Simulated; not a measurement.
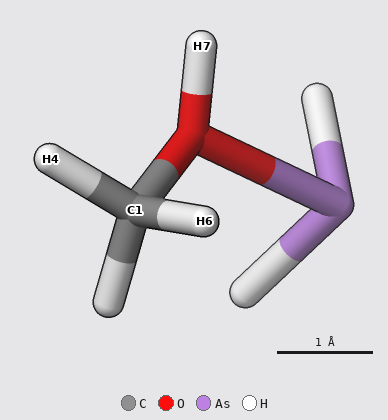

The input geometry (stick view, seen at a tilt; atoms are numbered from 1 in the order of the input). Bond lengths as drawn: As–H 1.53 Å, As–O 2.01 Å, C–H 1.10 Å, C–O 1.47 Å and H–O 0.98 Å.

## CH6AsO (charge +1): nudged elastic band

- system: CH6AsO, charge +1, SMILES C[OH+][AsH2]
- method: RKS B3LYP-D4/def2-SVP

It belongs to a series of runs on one base structure; here: band between the two ends. Figures and captions count atoms from 1; the log counts them from 0 in places.

Input file:
```yaml
crystal:
  periodic: [false, false, false]
  atoms:
    - { symbol: C, position_ang: [-0.44344, 0.899627, -0.781865] }
    - { symbol: O, position_ang: [0.526502, 0.041319, -0.082387] }
    - { symbol: As, position_ang: [0.008214, -0.937103, 1.5898] }
    - { symbol: H, position_ang: [0.021248, 1.201238, -1.728808] }
    - { symbol: H, position_ang: [-1.322559, 0.274851, -0.978235] }
    - { symbol: H, position_ang: [-0.696718, 1.768271, -0.159076] }
    - { symbol: H, position_ang: [1.410497, 0.452157, -0.045137] }
    - { symbol: H, position_ang: [-0.784454, -1.92451, 0.731516] }
    - { symbol: H, position_ang: [1.280698, -1.77584, 1.454181] }
total_charge: 1
basis:
  gaussian: { orbitals: def2-SVP }
hamiltonian:
  xc: b3lyp
  dispersion: d4
neb:
  order_check: false
  images: 5
  f_tol: 0.05
  max_iterations: 60
  initial_path: idpp
  final_atoms:
    - { symbol: C, position_ang: [-0.35899273, 0.67781974, -0.81658706] }
    - { symbol: O, position_ang: [0.72948733, 0.26852858, 0.08654358] }
    - { symbol: As, position_ang: [0.65150397, -1.18480835, 1.4277506] }
    - { symbol: H, position_ang: [0.08450653, 1.32621478, -1.58269041] }
    - { symbol: H, position_ang: [-0.7427618, -0.24166141, -1.27236843] }
    - { symbol: H, position_ang: [-1.13652484, 1.197912, -0.24129004] }
    - { symbol: H, position_ang: [1.31862327, 1.00560197, 0.33092145] }
    - { symbol: H, position_ang: [-0.81556544, -0.87844061, 1.74215233] }
    - { symbol: H, position_ang: [0.26971171, -2.1711567, 0.32555699] }
```

Launched with:
```bash
dft run input.yaml --threads 1 --pin off --max-ram 2048MiB --backend cpu --events-out ev --progress --plain --runs-dir out
```

The program's output:
```
Engine: dft, aarch64-unknown-linux-gnu
Functional definition: B3LYP
  parameter a0 = 0.2
  parameter ax = 0.72
  parameter ac = 0.81
  exchange = (1 - a0 - ax)*slater_x + ax*b88_x + a0*exact_x
  correlation = (1 - ac)*vwn_rpa_c + ac*lyp_c
968 factors; integrals over basis functions are off by at most 2.4e-4 eV
mean field evaluation 1: about -63996.4707 eV, gradient 7.0e1 eV
mean field evaluation 2: about -63968.3304 eV, gradient 1.3e2 eV
mean field evaluation 4: about -64006.2354 eV, gradient 8.6e0 eV
mean field evaluation 8: about -64006.4038 eV, gradient 8.0e-2 eV
mean field -64006.40382694 eV, -2352.1919555413 hartree, gradient 3.7e-5 eV, S^2 0.000000; 0 other end points of the search recorded, 0 dependent functions left out
the calculation of the forces begins
reference -64006.40404910 eV, -2352.1919637055 hartree; 26, 26 occupied and 64, 64 virtual orbitals, 968 factors
968 factors; integrals over basis functions are off by at most 4.5e-4 eV
mean field evaluation 16: about -63996.3962 eV, gradient 7.0e1 eV
mean field -64006.47061370 eV, -2352.1944099094 hartree, gradient 2.1e-5 eV, S^2 0.000000; 0 other end points of the search recorded, 0 dependent functions left out
[... from here on the field's lines of each further geometry are left out, up to the last ...]
NEB iter   1: max|band force component| = 6.271e-1 eV/Å  barrier→ = 0.0409 eV  barrier← = 0.1104 eV  Δτ_max = 0.1739 Å  (168 SCF iters)
NEB iter   2: max|band force component| = 3.104e-1 eV/Å  barrier→ = 0.0145 eV  barrier← = 0.0841 eV  CI = image 2  Δτ_max = 0.0623 Å  (127 SCF iters)
NEB iter   3: max|band force component| = 1.200e-1 eV/Å  barrier→ = 0.0005 eV  barrier← = 0.0700 eV  CI = image 1  Δτ_max = 0.0194 Å  (122 SCF iters)
the calculation of the forces begins
reference -64006.46165123 eV, -2352.1940805448 hartree; 26, 26 occupied and 64, 64 virtual orbitals, 968 factors
968 factors; integrals over basis functions are off by at most 2.2e-4 eV
mean field evaluation 256: about -64005.7261 eV, gradient 1.7e1 eV
mean field -64006.40318373 eV, -2352.1919319037 hartree, gradient 1.8e-5 eV, S^2 0.000000; 1 other end points of the search recorded, 0 dependent functions left out
the calculation of the forces begins
reference -64006.40340577 eV, -2352.1919400636 hartree; 26, 26 occupied and 64, 64 virtual orbitals, 968 factors
NEB iter   4: max|band force component| = 3.524e-2 eV/Å  barrier→ = 0.0002 eV  barrier← = 0.0697 eV  CI = image 1  Δτ_max = 0.0000 Å  (246 SCF iters)
```

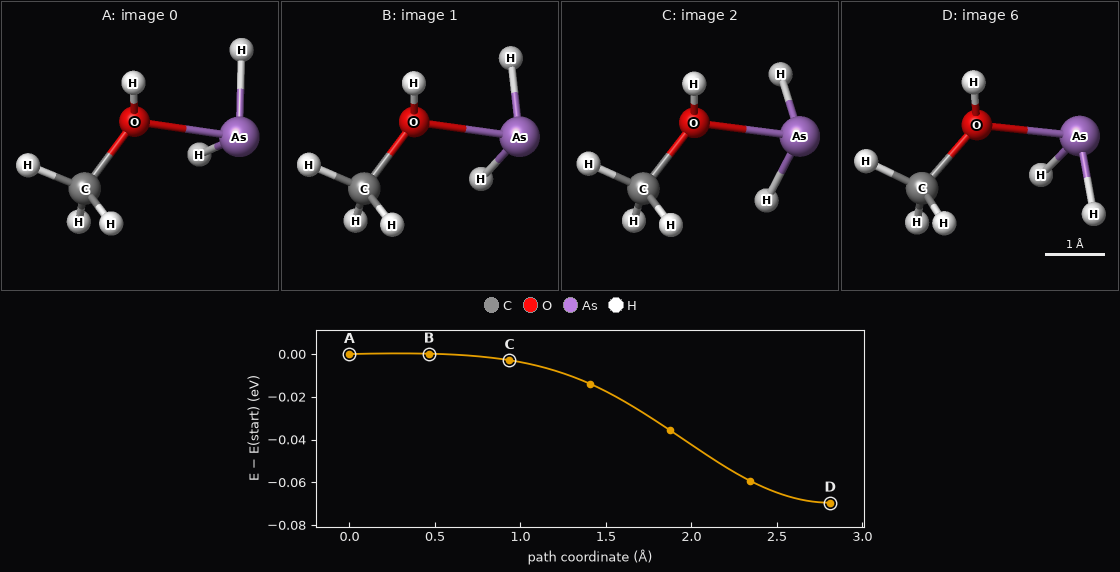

Images of the last band (counted from 0; ball-and-stick, seen at a tilt) above the energy along the path; the line is a cubic interpolation that uses the forces. The highest image is number 1, 0.000 eV above the start and 0.070 eV above the end (the climbing image); the end lies 0.070 eV below the start. The path is 2.81 Å long. The band converged in 4 iterations.

```
Total energy: -64006.58996413 eV, -2352.1987959568 hartree
Atom 0 at    -0.419250     0.812633    -0.841102 Å, force     0.005575    -0.005494    -0.006910 eV/Å
Atom 1 at     0.579814     0.093082    -0.033238 Å, force     0.011834     0.003298     0.015383 eV/Å
Atom 2 at     0.070507    -0.850508     1.662681 Å, force    -0.005902    -0.003187     0.004886 eV/Å
Atom 3 at     0.096787     1.165939    -1.742665 Å, force    -0.005605     0.001127    -0.000400 eV/Å
Atom 4 at    -1.185983     0.077182    -1.110282 Å, force    -0.002428    -0.000210     0.003219 eV/Å
Atom 5 at    -0.842066     1.646222    -0.264038 Å, force    -0.001329     0.001803     0.000428 eV/Å
Atom 6 at     1.404458     0.607354     0.052576 Å, force    -0.003550     0.002101    -0.010793 eV/Å
Atom 7 at    -0.908809    -1.703302     0.855380 Å, force     0.000443     0.004451    -0.006480 eV/Å
Atom 8 at     1.204531    -1.848591     1.420675 Å, force     0.000963    -0.003889     0.000667 eV/Å
Dipole moment:     0.143973     0.342970    -0.435792 e Å
this run last wrote the band of iteration 4 to [file]
```

The last band as extended XYZ (Å, eV, eV/Å):
```
9
Properties=species:S:1:pos:R:3:forces:R:3 image=0 energy=-64006.58992
C    -0.4434    0.8996   -0.7819   -0.0036  -0.0023   0.0018
O     0.5265    0.0413   -0.0824    0.0055   0.0061  -0.0015
As    0.0082   -0.9371    1.5898   -0.0024   0.0000  -0.0015
H     0.0212    1.2012   -1.7288    0.0031  -0.0006  -0.0021
H    -1.3226    0.2749   -0.9782   -0.0009   0.0030   0.0000
H    -0.6967    1.7683   -0.1591   -0.0001  -0.0014   0.0016
H     1.4105    0.4522   -0.0451   -0.0032  -0.0024  -0.0012
H    -0.7845   -1.9245    0.7315    0.0007  -0.0019   0.0017
H     1.2807   -1.7758    1.4542    0.0008  -0.0006   0.0012
9
Properties=species:S:1:pos:R:3:forces:R:3 image=1 energy=-64006.58974
C    -0.4193    0.8126   -0.8411    0.0056  -0.0055  -0.0069
O     0.5798    0.0931   -0.0332    0.0118   0.0033   0.0154
As    0.0705   -0.8505    1.6627   -0.0059  -0.0032   0.0049
H     0.0968    1.1659   -1.7427   -0.0056   0.0011  -0.0004
H    -1.1860    0.0772   -1.1103   -0.0024  -0.0002   0.0032
H    -0.8421    1.6462   -0.2640   -0.0013   0.0018   0.0004
H     1.4045    0.6074    0.0526   -0.0036   0.0021  -0.0108
H    -0.9088   -1.7033    0.8554    0.0004   0.0045  -0.0065
H     1.2045   -1.8486    1.4207    0.0010  -0.0039   0.0007
9
Properties=species:S:1:pos:R:3:forces:R:3 image=2 energy=-64006.59277
C    -0.3836    0.7237   -0.8939    0.0032   0.0033  -0.0227
O     0.6181    0.1659    0.0301    0.0189  -0.0034   0.0328
As    0.1261   -0.7912    1.7221   -0.0056  -0.0063   0.0086
H     0.1677    1.1181   -1.7569   -0.0080  -0.0021  -0.0018
H    -1.0201   -0.1130   -1.2029   -0.0011  -0.0029   0.0051
H    -0.9626    1.5108   -0.3920   -0.0034  -0.0016   0.0029
H     1.3635    0.7817    0.1585   -0.0040   0.0084  -0.0118
H    -1.0103   -1.4815    0.9688   -0.0044   0.0121  -0.0069
H     1.1012   -1.9146    1.3663    0.0044  -0.0074  -0.0061
9
Properties=species:S:1:pos:R:3:forces:R:3 image=3 energy=-64006.60373
C    -0.3362    0.6388   -0.9421    0.0019   0.0084  -0.0262
O     0.6286    0.2516    0.1013    0.0234  -0.0029   0.0385
As    0.1774   -0.7577    1.7675   -0.0090  -0.0210   0.0116
H     0.2468    1.0618   -1.7702   -0.0073  -0.0074  -0.0034
H    -0.8362   -0.2817   -1.2628    0.0044  -0.0097   0.0092
H    -1.0496    1.3694   -0.5378   -0.0070  -0.0075   0.0006
H     1.2788    0.9586    0.2679   -0.0046   0.0205  -0.0098
H    -1.0932   -1.2795    1.0977   -0.0047   0.0289   0.0001
H     0.9835   -1.9613    1.2786    0.0029  -0.0094  -0.0205
9
Properties=species:S:1:pos:R:3:forces:R:3 image=4 energy=-64006.62551
C    -0.2775    0.5576   -0.9821    0.0038   0.0035  -0.0200
O     0.6190    0.3344    0.1655    0.0242   0.0131   0.0400
As    0.2196   -0.7361    1.7958   -0.0055  -0.0349   0.0085
H     0.3280    1.0173   -1.7738   -0.0040  -0.0106  -0.0034
H    -0.6315   -0.4290   -1.3000    0.0076  -0.0134   0.0105
H    -1.1079    1.2092   -0.6791   -0.0068  -0.0119  -0.0029
H     1.1637    1.1182    0.3625   -0.0107   0.0222  -0.0096
H    -1.1602   -1.0907    1.2418   -0.0065   0.0359   0.0094
H     0.8467   -1.9810    1.1693   -0.0022  -0.0042  -0.0326
9
Properties=species:S:1:pos:R:3:forces:R:3 image=5 energy=-64006.64921
C    -0.2076    0.4788   -1.0138    0.0047  -0.0014  -0.0073
O     0.5999    0.4046    0.2161    0.0167   0.0203   0.0266
As    0.2450   -0.7170    1.8119   -0.0039  -0.0326   0.0040
H     0.4035    0.9914   -1.7676   -0.0020  -0.0081  -0.0035
H    -0.4030   -0.5543   -1.3210    0.0060  -0.0097   0.0074
H    -1.1388    1.0230   -0.8073   -0.0034  -0.0104  -0.0020
H     1.0323    1.2507    0.4325   -0.0096   0.0132  -0.0091
H    -1.2141   -0.9069    1.3937   -0.0046   0.0250   0.0107
H     0.6827   -1.9702    1.0554   -0.0038   0.0036  -0.0269
9
Properties=species:S:1:pos:R:3:forces:R:3 image=6 energy=-64006.65944
C    -0.1736    0.4445   -1.0136   -0.0007  -0.0023  -0.0034
O     0.6445    0.3905    0.2094    0.0040   0.0040   0.0095
As    0.3262   -0.7731    1.7784   -0.0012  -0.0014  -0.0006
H     0.4061    0.9952   -1.7651   -0.0016   0.0008  -0.0034
H    -0.3198   -0.5937   -1.3320   -0.0033  -0.0012  -0.0036
H    -1.1299    0.9374   -0.7934    0.0004   0.0000  -0.0002
H     1.0648    1.2434    0.4240    0.0009   0.0000   0.0012
H    -1.1919   -0.6447    1.6235    0.0010   0.0004  -0.0004
H     0.3736   -1.9995    0.8689    0.0005  -0.0002   0.0008
```

Key numbers:

- outcome: converged
- highest image above the start: 0.000 eV
- highest image above the end: 0.070 eV
- hardware: 1 thread of Arm Neoverse V1, 24 GiB of memory available, shared host
- wall time: 83 s
- peak memory: 0.18 GiB

Remarks:

Whether the highest image is a saddle point, and of what order, was not checked.
